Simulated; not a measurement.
# CH5FSeSi: atomisation energy

How much energy holds CH5FSeSi together? Wanted for CH5FSeSi: an atomisation energy. SMILES: FC[SiH2][SeH].

All numbers are computed with an electronic-structure code, driven from Python. Level of theory: MP2/cc-pVDZ.

### Step 1. The structure

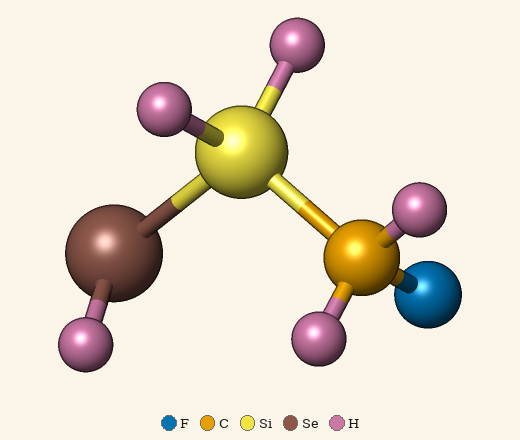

The starting structure, viewed from a chosen angle; fluorine blue, carbon amber, silicon yellow, selenium brown, hydrogen pink.

No structure file is read: the coordinates are typed or built in the script.

### Step 2. The code

tae.py reads:

```python
# -*- coding: utf-8 -*-
from collections import Counter

import dft as az

params = {
    "basis_set": "cc-pVDZ",
    "method": "mp2",
}


def total_energy(molecule, charge=0, unpaired=0):
    calc = molecule.calculation().basis(gaussian=params["basis_set"]).correlation(params["method"])
    if charge:
        calc = calc.charge(charge)
    if unpaired:
        calc = calc.spin("collinear", total=unpaired)
    report = calc.run().report
    if report["published_state_doubts"]:
        print("  doubts:", report["published_state_doubts"])
    return report["free_energy_ev"]

molecule = (
    az.Crystal.molecule()
    .atom("F", [-1.4101, 1.3563, -0.0597])
    .atom("C", [-0.168, 1.1028, 0.3098])
    .atom("Si", [0.0097, -0.7439, 0.4184])
    .atom("Se", [-0.2866, -1.6805, -1.6069])
    .atom("H", [0.0459, 1.5587, 1.2806])
    .atom("H", [0.5446, 1.5236, -0.4432])
    .atom("H", [-0.8791, -1.2789, 1.424])
    .atom("H", [1.4556, -1.039, 0.845])
    .atom("H", [0.7766, -0.8454, -2.185])
)

unpaired = {"F": 1, "C": 2, "Si": 2, "Se": 2, "H": 1}
counts = Counter(site.symbol for site in molecule.cartesian_sites)
atom_energy = {s: total_energy(az.Crystal.molecule().atom(s, (0, 0, 0)), 0, unpaired[s]) for s in counts}
whole = total_energy(molecule, 0, 0)
for s, e in atom_energy.items():
    print(f"{s:2s} x{counts[s]}  {e:14.5f} eV")
print(f"CH5FSeSi: {whole:.5f} eV")
split = sum(counts[s] * e for s, e in atom_energy.items()) - whole
print(f"atomisation energy (no zero-point term): {split:.3f} eV, {split / sum(counts.values()):.3f} eV an atom")
```

### Step 3. Running it

Run with:

```
python tae.py
```

What it wrote:

```text
F  x1     -2707.96395 eV
C  x1     -1026.91171 eV
Si x1     -7861.23376 eV
Se x1    -65304.13025 eV
H  x5       -13.58606 eV
CH5FSeSi: -76995.33450 eV
atomisation energy (no zero-point term): 27.165 eV, 3.018 eV an atom
```

Wall time 5.6 s (1 thread of Arm Neoverse N1, shared host); peak memory 0.25 GiB.

### Step 4. The runs side by side

From the records of these 6 runs:

| run | system | unpaired or total moment | energy (eV) | <S²> | iterations in all | CPU time (s) |
| --- | --- | --- | --- | --- | --- | --- |
| 1 | F | 1 | -2707.9639 | 0.75 | 29 | 0.06 |
| 2 | C | 2 | -1026.9117 | 2.01 | 31 | 0.05 |
| 3 | Si | 2 | -7861.2338 | 2.01 | 36 | 0.1 |
| 4 | Se | 2 | -65304.1303 | 2.01 | 35 | 0.43 |
| 5 | H | 1 | -13.5861 | 0.75 | 8 | 0.02 |
| 6 | CH5FSeSi | not set | -76995.3345 | 0.00 | 11 | 4.2 |

Totals carry meaning only in balanced differences at one level of theory.

### Step 5. Outcome

```
                         quantity      value
atomisation energy, no zero point  27.165 eV
                    runs compared          6
```

What this shows: Zero-point motion and spin-orbit terms of the atoms are left out, and both would lower it. 27.165 eV from the electronic energies, without the zero-point term. Notes:
- The geometry is a force-field or estimated start, not a minimum of this method, and the basis set is short of its limit. All parts are taken at fixed geometry, without zero-point energy.
- In double-zeta sets correlated atomisation energies come out some 10 to 15 % low.
- For Al to Cl the sets with a tight d function, cc-pV(X+d)Z, are usual.
- The spin-orbit lowering of heavy atoms is left out.
